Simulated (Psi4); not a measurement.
# SbH3 (stibine) at wB97M-V/def2-TZVPP (core potential)

Aim: the energy change on altering one bond length of SbH3 (stibine) at wB97M-V/def2-TZVPP (core potential), from 2 runs. 

Program for the calculation: Psi4 1.11.

## (1) The structure to begin with

The species is SbH3 (4 atoms), meant as a singlet with charge 0. As SMILES, `[SbH3]`. The shape is that of a PBE0-D4/def2-TZVP optimisation.

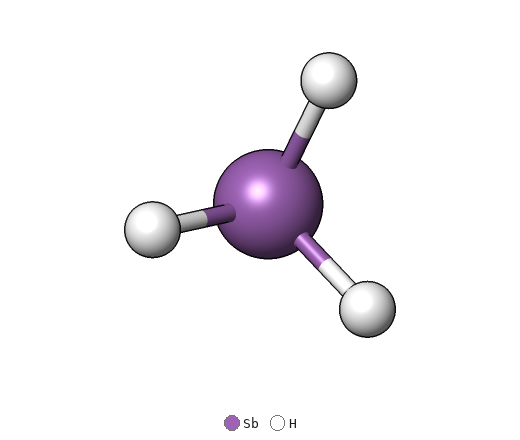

Viewed from a chosen angle; antimony purple, hydrogen white.

## (2) A single-point energy at wB97M-V/def2-TZVPP (core potential)

h3sb.xyz

```xyz
4
H3Sb
Sb     0.456300    -0.309800    -0.464500
H      0.843900     0.072200     1.153900
H     -1.039100    -0.984400     0.008900
H     -0.261000     1.221900    -0.698300
```

h3sb_ase.py

```python
import numpy as np
from ase.calculators.psi4 import Psi4
from ase.io import read

a = read('h3sb.xyz')
calc = Psi4(atoms=a, method='wb97m-v', basis='def2-TZVPP', memory='2200MB', num_threads=1, charge=0, multiplicity=1, label='calc')
calc.psi4.set_options({'puream': True, 'e_convergence': 1e-09, 'd_convergence': 1e-08, 'scf_type': 'pk', 'dft_radial_points': 99, 'dft_spherical_points': 590})
a.calc = calc

print(f'energy: {a.get_potential_energy():.6f} eV')
```

The run is started by

```bash
$ python h3sb_ase.py
```

calc.dat, shortened:

```text
[...]
    !!!  WARNING: ECP capability is in beta. Please check occupations closely.  !!!
[...]
  Running in c1 symmetry.
[...]
  Nuclear repulsion =   22.034308890304267
[...]
  Multiplicity = 1
[...]
  Nalpha       = 13
  Nbeta        = 13
[...]
    Number of basis functions: 92
[...]
   @RKS iter   1:  -241.79978163110184   -1.79537e+00   6.99953e-03 ADIIS/DIIS
[...]
   @RKS iter  11:  -241.97491962284954   -5.22959e-12   3.67077e-09 DIIS
[...]
    Orbital Energies [Eh]
    ---------------------
    Doubly Occupied:
       1A     -5.868980     2A     -4.085346     3A     -4.085346
       4A     -4.080020     5A     -1.417660     6A     -1.417660
       7A     -1.412913     8A     -1.412913     9A     -1.409822
      10A     -0.695243    11A     -0.432576    12A     -0.432569
      13A     -0.353927
[...]
  @RKS Final Energy:  -241.97491962284954
   => Energetics <=
    Nuclear Repulsion Energy =             22.0343088903042670
    One-Electron Energy =                -465.4682316587554851
    Two-Electron Energy =                 215.4793468340794789
    DFT Exchange-Correlation Energy =     -14.1204817023861224
    Empirical Dispersion Energy =           0.0000000000000000
    VV10 Nonlocal Energy =                  0.1001380139083161
    Total Energy =                       -241.9749196228495407
[...]
 Multipole Moments:
 ------------------------------------------------------------------------------------
     Multipole            Electronic (a.u.)      Nuclear  (a.u.)        Total (a.u.)
 ------------------------------------------------------------------------------------
 L = 1.  Multiply by 2.5417464519 to convert [e a0] to [Debye]
 Dipole X            :          2.8125326           -2.7196881            0.0928446
 Dipole Y            :         -1.9094642            1.8464553           -0.0630089
 Dipole Z            :         -2.8632420            2.7687143           -0.0945277
 Magnitude           :                                                    0.1467165
[...]
```

Standard output:

```text
energy: -6584.472946 eV
```

Wall time 71 s (1 thread of Intel Xeon Platinum 8259CL at 2.50GHz (Skylake/Cascade Lake), shared host); peak memory 1.1 GiB.

## (3) The distorted shape at the same level

input.dat

```
memory 2200 mb

molecule {
  Sb     2.27525104     0.05197692    -1.32508163
  H      3.00770889     0.77385230     1.73325113
  H     -1.96361442    -1.86024640     0.01681856
  H      0.91975049     2.94647042    -1.76689960
  units bohr
  symmetry c1
  no_reorient
  no_com
}

set globals {
  puream               true
  e_convergence        1e-09
  d_convergence        1e-08
  scf_type             pk
  dft_radial_points    99
  dft_spherical_points 590
}

energy('wb97m-v/def2-TZVPP')
print_variables()
```

The run is started by

```bash
$ psi4 -n 1 input.dat output.dat
```

output.dat, shortened:

```text
[...]
    !!!  WARNING: ECP capability is in beta. Please check occupations closely.  !!!
[...]
  Running in c1 symmetry.
[...]
  Nuclear repulsion =   19.565199541245235
[...]
  Multiplicity = 1
[...]
  Nalpha       = 13
  Nbeta        = 13
[...]
    Number of basis functions: 92
[...]
   @RKS iter   1:  -241.62485882086114   -1.73014e+00   7.73993e-03 DIIS/ADIIS
[...]
   @RKS iter  12:  -241.89992087511169   -6.53699e-12   6.10910e-09 DIIS
[...]
    Orbital Energies [Eh]
    ---------------------
    Doubly Occupied:
       1A     -5.895651     2A     -4.114012     3A     -4.110121
       4A     -4.106015     5A     -1.443261     6A     -1.442421
       7A     -1.438643     8A     -1.438505     9A     -1.435021
      10A     -0.690139    11A     -0.445735    12A     -0.390105
      13A     -0.337380
[...]
  @RKS Final Energy:  -241.89992087511169
   => Energetics <=
    Nuclear Repulsion Energy =             19.5651995412452351
    One-Electron Energy =                -460.0599735814852238
    Two-Electron Energy =                 212.5371678416448447
    DFT Exchange-Correlation Energy =     -14.0428424047409823
    Empirical Dispersion Energy =           0.0000000000000000
    VV10 Nonlocal Energy =                  0.1005277282244143
    Total Energy =                       -241.8999208751116896
[...]
 Multipole Moments:
 ------------------------------------------------------------------------------------
     Multipole            Electronic (a.u.)      Nuclear  (a.u.)        Total (a.u.)
 ------------------------------------------------------------------------------------
 L = 1.  Multiply by 2.5417464519 to convert [e a0] to [Debye]
 Dipole X            :        -53.6070929           54.2946189            0.6875260
 Dipole Y            :         -2.8072899            3.0555455            0.2482556
 Dipole Z            :         30.2376162          -30.4937074           -0.2560912
 Magnitude           :                                                    0.7745357
[...]
```

It took 79 s on 1 thread of Intel Xeon Platinum 8259CL at 2.50GHz (Skylake/Cascade Lake), shared host; peak memory 1 GiB.

## (4) Summary of results

Level: wB97M-V/def2-TZVPP (core potential).

```
                                                          quantity          value
                                         first shape: total energy  -241.97492 Eh
                                        first shape: dipole moment         0.37 D
                                          first shape: HOMO energy       -9.63 eV
                                          first shape: LUMO energy        1.55 eV
                                        first shape: HOMO–LUMO gap       11.19 eV
                                     distorted shape: total energy  -241.89992 Eh
                                    distorted shape: dipole moment         1.97 D
                                      distorted shape: HOMO energy       -9.18 eV
                                      distorted shape: LUMO energy       -0.94 eV
                                    distorted shape: HOMO–LUMO gap        8.24 eV
energy change with the Sb1–H3 bond stretched from 1.707 to 2.561 Å       2.041 eV
```

**Reading.** With the Sb1–H3 bond stretched from 1.707 to 2.561 Å the energy rises by 2.04 eV (197 kJ/mol). The first shape isn't relaxed at this level, so the change isn't measured from a minimum.
